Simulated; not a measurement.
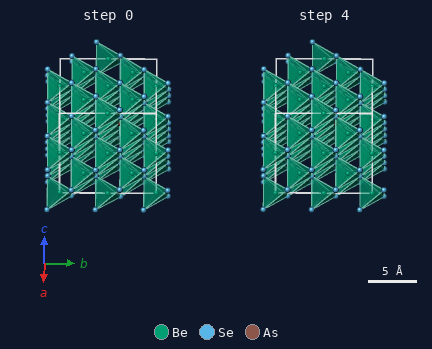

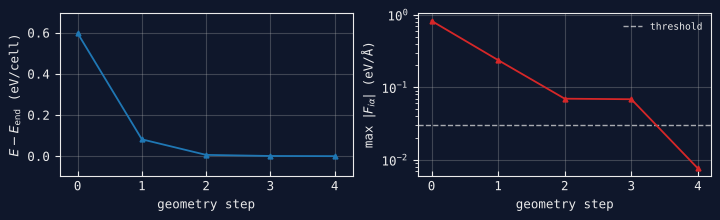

First and last geometry of a relaxation of a defect cell of composition Be32Se31As (cell charge −1), with the history of the run. A polyhedral model of the cell of the calculation, seen from a free direction.

The atoms of the start lie slightly off their symmetric places, so part of the fall in energy undoes that.

All numbers below come from DFT, PBEsol, PAW, plane waves. Settings: plane-wave cutoff 420 eV; k-point mesh 1 × 1 × 1; mesh shifted by (0.25, 0.25, 0.25); no spin polarisation; atoms relaxed in a fixed cell; force threshold 0.03 eV/Å; at most 80 steps.

What do the curves and the structures tell?

It converged. Over 4 geometry steps the energy falls by 0.598 eV per cell of the calculation. Largest force component: 0.82 eV/Å at the start, 0.0076 eV/Å at the end. The atom that moves furthest is a Se atom (0.089 Å roughly along [0 −3 2]). By element the largest moves are Se 0.089 Å, Be 0.078 Å, As 0.065 Å. The cell stays as it was. Among the contacts that change: As–Be 2.266 → 2.160 Å, Be–Se 2.320 → 2.218 Å, Be–Se 2.145 → 2.242 Å, Be–Se 2.141 → 2.216 Å. Among the angles between lasting bonds that change: Be–Se–Be 106.2° → 111.1°, Be–Se–Be 107.2° → 111.2°, Se–Be–As 107.6° → 111.4°. Cost: 5.7 s on 1 × NVIDIA GB300 Max-Q with 8 threads of Arm Neoverse-V2, peak memory 2 GiB.

```
step  E − E(0), meV/atom  largest force component, eV/Å
   0                0.00                         0.8234
   1               -8.07                         0.2369
   2               -9.25                         0.0696
   3               -9.33                         0.0684
   4               -9.35                         0.0076
```

Limits of the set-up: the cell is charged, on a uniform background, and energies carry no finite-size correction.
